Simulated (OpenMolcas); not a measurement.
## Single-point calculation, with input and output: WCl$_{4}$O (part 1 of 2)

WCl$_{4}$O, computed with HF/def2-SVP, UHF (OpenMolcas 26.06).

A bond length was changed on purpose from its optimised value.

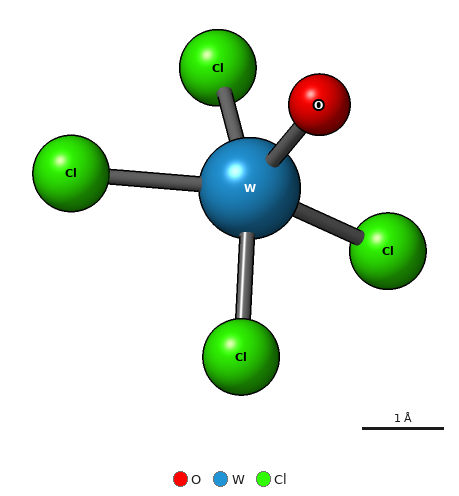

*The structure (ball-and-stick view, seen at a tilt). Sticks mark near contacts.*

Bond lengths as drawn: Cl–W 2.29 Å and O–W 1.92 Å.

## Input
```
* Cl4OW Hartree-Fock
&GATEWAY
BasLib=$CurrDir
Coord
6
bohr
O     -0.02169595    -3.77171382     0.40263450
W     -0.00096376    -0.16831791     0.01797130
Cl     3.61935465     1.07321326     2.02633443
Cl    -3.60939580     0.66234901    -2.21160318
Cl     2.13384095     0.47139218    -3.68543837
Cl    -2.12386319     1.26301735     3.50028301
Basis=def2-SVP
Group=NoSym
RICD
&SEWARD
&SCF
UHF
Scramble=0.25
PrOrbitals=1 1
```

Run on 1 thread of Arm Neoverse V2, 24 GiB of memory available, shared host.

Launch command:
```bash
export MOLCAS_MEM=1860
pymolcas step1.inp > step1.log
```

## Output
```
--- Start Module: gateway ---

                                              &GATEWAY

                       available to each process: 1.9 GB of memory, 1 thread

 Basis Set     1 Label: O.DEF2-SVP
 Basis set is read from library:.
 basistype.tbl is not found

 Basis Set     2 Label: W.DEF2-SVP
 Basis set is read from library:.
 basistype.tbl is not found

 Basis Set     3 Label: CL.DEF2-SVP
 Basis set is read from library:.
 basistype.tbl is not found

++    Symmetry information:
      ---------------------

                    Character Table for C1

                             E
                    a        1  x, y, xy, Rz, z, xz, Ry, yz, Rx, I
--

++    Basis set information:
      ----------------------

      Basis set label: O.DEF2-SVP.........

      Electronic valence basis set:
      ------------------
      Associated Effective Charge   8.000000 au
      Associated Actual Charge      8.000000 au
      Nuclear Model: Point charge

      Shell  nPrim  nBasis  Cartesian Spherical Contaminant
         s       7       3        X
         p       4       2        X
         d       1       1                 X

      Basis set label: W.DEF2-SVP....ECP.....

      Electronic valence basis set:
      ------------------
      Associated Effective Charge  14.000000 au
      Associated Actual Charge     74.000000 au
      Nuclear Model: Point charge

      Shell  nPrim  nBasis  Cartesian Spherical Contaminant
         s       7       6        X
         p       6       3        X
         d       5       2                 X
         f       1       1                 X

      Pseudo Potential specification:
      =======================================

      Number of Core Electrons:  60

      Potential  nTerms
           H       1
         s-H       3
         p-H       3
         d-H       3

      Effective Core Potential specification:
      =======================================

      Basis set label: CL.DEF2-SVP.........

      Electronic valence basis set:
      ------------------
      Associated Effective Charge  17.000000 au
      Associated Actual Charge     17.000000 au
      Nuclear Model: Point charge

      Shell  nPrim  nBasis  Cartesian Spherical Contaminant
         s      10       4        X
         p       7       3        X
         d       1       1                 X
--

++    Molecular structure info:
      -------------------------

                    ************************************************
                    **** Cartesian Coordinates / bohr, angstrom ****
                    ************************************************

     Center  Label                x              y              z                     x              y              z
        1      O1              -0.021696      -3.771714       0.402635             -0.011481      -1.995905       0.213065
        2      W2              -0.000964      -0.168318       0.017971             -0.000510      -0.089070       0.009510
        3      CL3              3.619355       1.073213       2.026334              1.915280       0.567920       1.072290
        4      CL4             -3.609396       0.662349      -2.211603             -1.910010       0.350500      -1.170330
        5      CL5              2.133841       0.471392      -3.685438              1.129180       0.249450      -1.950250
        6      CL6             -2.123863       1.263017       3.500283             -1.123900       0.668360       1.852270

                    ***************************************
                    *    InterNuclear Distances / bohr    *
                    ***************************************

               1 O1            2 W2            3 CL3           4 CL4           5 CL5           6 CL6
    1 O1       0.000000
    2 W2       3.623928        0.000000
    3 CL3      6.274310        4.322225        0.000000
    4 CL4      6.274292        4.322244        8.389503        0.000000
    5 CL5      6.273964        4.322252        5.932393        5.932404        0.000000
    6 CL6      6.273998        4.322258        5.932377        5.932390        8.389834        0.000000

                    *******************************************
                    *    InterNuclear Distances / angstrom    *
                    *******************************************

               1 O1            2 W2            3 CL3           4 CL4           5 CL5           6 CL6
    1 O1       0.000000
    2 W2       1.917700        0.000000
    3 CL3      3.320222        2.287223        0.000000
    4 CL4      3.320212        2.287233        4.439534        0.000000
    5 CL5      3.320039        2.287237        3.139287        3.139293        0.000000
    6 CL6      3.320057        2.287241        3.139279        3.139286        4.439709        0.000000
--

            Nuclear Potential Energy            601.62336210 au

--- Stop Module: gateway /rc=_RC_ALL_IS_WELL_ ---

--- Start Module: seward ---

                                              &SEWARD

                       available to each process: 1.9 GB of memory, 1 thread

               SEWARD will generate:
                  Multipole Moment integrals up to order  2
                  Kinetic Energy integrals
                  Nuclear Attraction integrals (point charge)
                  One-Electron Hamiltonian integrals modified with ECP contributions
                  Velocity integrals
                  Pseudo Potential integrals
                  Orbital angular momentum around (  0.0005   0.0884  -0.0094 )
                  Velocity quadrupole around (  0.0005   0.0884  -0.0094 )
                  RI decomposed two-electron repulsion integrals stored Cholesky style
                   - acCD auxiliary basis
                   - CD Threshold:   1.00E-04

                   Integrals are discarded if absolute value <: 1.00E-14
                   Integral cutoff threshold is set to       <: 1.00E-16

            Nuclear Potential Energy            601.62336210 au

      Basis set specifications :
      Symmetry species         a
      Basis functions          118

--- Stop Module: seward /rc=_RC_ALL_IS_WELL_ ---
--- Module seward spent 1 second ---

--- Start Module: scf ---

                                                &SCF

                       available to each process: 1.9 GB of memory, 1 thread

++    Input section:
      --------------

      Header of the integral files:

      Cartesian coordinates in angstrom:
      -----------------------------------------------------
      No.  Label        X            Y            Z
      -----------------------------------------------------
       1   O1        -0.01148100  -1.99590500   0.21306500
       2   W2        -0.00051000  -0.08907000   0.00951000
       3   CL3        1.91528000   0.56792000   1.07229000
       4   CL4       -1.91001000   0.35050000  -1.17033000
       5   CL5        1.12918000   0.24945000  -1.95025000
       6   CL6       -1.12390000   0.66836000   1.85227000
      -----------------------------------------------------
      Nuclear repulsion energy =  601.62336210
--

++    Orbital specifications:
      -----------------------

      Symmetry species               1
                                     a
      Frozen orbitals                0
      Occupied orbitals alpha       45
      Occupied orbitals beta        45
      Secondary orbitals alpha      73
      Secondary orbitals beta       73
      Deleted orbitals               0
      Total number of orbitals     118
      Number of basis functions    118
--

      Molecular charge                           0.000

++    Optimization specifications:
      ----------------------------

      SCF Algorithm: LK-RI/DF USCF
      LK screening threshold:                     4.50E-02
      Local-Exchange (LK) algorithm.
       - the density matrix is decomposed
      The actual AO density is used
      Number of density matrices in core                 5
      Maximum number of NDDO SCF iterations            400
      Maximum number of HF SCF iterations              400
      Threshold for SCF energy change             1.00E-09
      Threshold for density matrix                1.00E-04
      Threshold for Fock matrix                   1.50E-04
      Threshold for linear dependence             1.00E-09
      Threshold at which DIIS is turned on        1.50E-01
      Maximum depth in the DIIS procedure                5
      Maximum depth in the BFGS Hessian update          30
      Threshold at which QNR/C2DIIS is turned on  7.50E-02
      Threshold for Norm(delta) (QNR/C2DIIS)      1.00E-03
      All orbitals punched on: UHFORB
--

      Input vectors read from INPORB
      Orbital file label: *Guess orbitals
      Start orbitals are scrambled in order to introduce symmetry breaking

++ Convergence information
                               UHF SCF        iterations: Energy and convergence statistics

Iter     Tot. SCF        One-elec.       Two-elec.     Energy      Max Dij or  Max Fij      DNorm      TNorm      AccCon     Time
         Energy          Energy          Energy        Change      Delta Norm                                                in Sec.

 The total and one-electron energies are shifted by a value of      1000. a.u.

   1  -965.663004488 -2935.624747888  1368.338381305   0.00E+00    4.61E-01*   2.23E+01*    2.06E+01   3.19E+02   None         0.
   2  -949.667758568 -2905.808413499  1354.517292835   1.60E+01*   7.60E-01*   4.75E-01*    5.05E+01   3.20E+02   EDIIS        1.
   3  -972.375253615 -2972.652569485  1398.653953775  -2.27E+01*   6.33E-01*   8.51E-01*    1.61E+01   3.24E+02   EDIIS        1.
   4  -971.328108946 -2933.269275564  1360.317804523   1.05E+00*   2.27E-01*   2.79E-01*    1.59E+01   3.17E+02   EDIIS        1.
   5  -978.209628384 -2950.207539776  1370.374549296  -6.88E+00*   4.40E-01*   1.38E-01*    1.52E+01   3.20E+02   EDIIS        1.
   6  -978.015033422 -2958.629597412  1378.991201895   1.95E-01*   8.76E-02*   8.88E-02*    1.57E+01   3.21E+02   EDIIS        1.
   7  -978.687268483 -2953.528569975  1373.217939396  -6.72E-01*   6.04E-02*   1.46E-02*    1.55E+01   3.20E+02   c2DIIS       1.
   8  -978.691001041 -2953.609194896  1373.294831760  -3.73E-03*   1.09E-01*   1.05E-02*    1.55E+01   3.20E+02   QNRc2DIIS    1.
   9  -978.692166645 -2953.731511389  1373.415982648  -1.17E-03*   6.20E-02*   9.25E-03*    1.55E+01   3.20E+02   QNRc2DIIS    1.
  10  -978.693218573 -2953.648403905  1373.331823236  -1.05E-03*   8.63E-02*   3.72E-03*    1.55E+01   3.20E+02   QNRc2DIIS    1.
  11  -978.693614787 -2953.674907841  1373.357930958  -3.96E-04*   2.19E-02*   8.99E-04*    1.55E+01   3.20E+02   QNRc2DIIS    1.
  12  -978.693647592 -2953.646177287  1373.329167599  -3.28E-05*   1.82E-02*   1.33E-03*    1.55E+01   3.20E+02   QNRc2DIIS    1.
  13  -978.693674147 -2953.647543494  1373.330507251  -2.66E-05*   5.06E-03*   4.15E-04*    1.55E+01   3.20E+02   QNRc2DIIS    1.
  14  -978.693678918 -2953.660345434  1373.343304420  -4.77E-06*   4.67E-03*   2.13E-04*    1.55E+01   3.20E+02   QNRc2DIIS    1.
  15  -978.693681635 -2953.663027210  1373.345983479  -2.72E-06*   1.52E-02*   2.34E-04*    1.55E+01   3.20E+02   QNRc2DIIS    1.
  16  -978.693688544 -2953.660129872  1373.343079233  -6.91E-06*   2.37E-02*   3.45E-04*    1.55E+01   3.20E+02   QNRc2DIIS    1.
  17  -978.693691451 -2953.663391372  1373.346337825  -2.91E-06*   1.54E-02*   7.98E-04*    1.55E+01   3.20E+02   QNRc2DIIS    1.
  18  -978.693704346 -2953.659563196  1373.342496754  -1.29E-05*   6.44E-02*   9.87E-04*    1.55E+01   3.20E+02   QNRc2DIIS    1.
  19  -978.693675758 -2953.653370742  1373.336332889   2.86E-05*   1.67E-02*   3.27E-04*    1.55E+01   3.20E+02   QNRc2DIIS    1.
  20  -978.693668300 -2953.653255696  1373.336225301   7.46E-06*   2.10E-02*   4.04E-04*    1.55E+01   3.20E+02   QNRc2DIIS    1.
  21  -978.693673044 -2953.656777859  1373.339742720  -4.74E-06*   6.88E-03*   1.53E-04*    1.55E+01   3.20E+02   QNRc2DIIS    1.
  22  -978.693673730 -2953.657512194  1373.340476369  -6.86E-07*   2.09E-03*   1.35E-04     1.55E+01   3.20E+02   QNRc2DIIS    1.
  23  -978.693673990 -2953.657821336  1373.340785251  -2.60E-07*   2.16E-03*   7.13E-05     1.55E+01   3.20E+02   QNRc2DIIS    1.
  24  -978.693674142 -2953.658932748  1373.341896511  -1.53E-07*   2.53E-03*   5.80E-05     1.55E+01   3.20E+02   QNRc2DIIS    1.
  25  -978.693674213 -2953.659317311  1373.342281003  -7.06E-08*   2.21E-03*   6.45E-05     1.55E+01   3.20E+02   QNRc2DIIS    1.
  26  -978.693674322 -2953.658574191  1373.341537773  -1.09E-07*   2.00E-03*   3.85E-05     1.55E+01   3.20E+02   QNRc2DIIS    1.
  27  -978.693674406 -2953.658760036  1373.341723534  -8.39E-08*   3.97E-04    2.01E-05     1.55E+01   3.20E+02   QNRc2DIIS    1.
  28  -978.693674410 -2953.658691402  1373.341654896  -4.17E-09*   1.26E-04    1.50E-05     1.55E+01   3.20E+02   QNRc2DIIS    1.
  29  -978.693674413 -2953.658651680  1373.341615171  -2.36E-09*   2.33E-04    1.15E-05     1.55E+01   3.20E+02   QNRc2DIIS    1.
  30  -978.693674415 -2953.658658290  1373.341621779  -1.88E-09*   1.32E-04    1.13E-05     1.55E+01   3.20E+02   QNRc2DIIS    1.
  31  -978.693674415 -2953.658664639  1373.341628129  -1.03E-10    1.68E-05    9.88E-06     1.55E+01   3.20E+02   QNRc2DIIS    1.

       Convergence after  31 Iterations
--
```

Run time: the OpenMolcas run behind this (6 atoms in its input) took 21 s on one thread of Arm Neoverse V2. The machine was shared, so the time is rough.
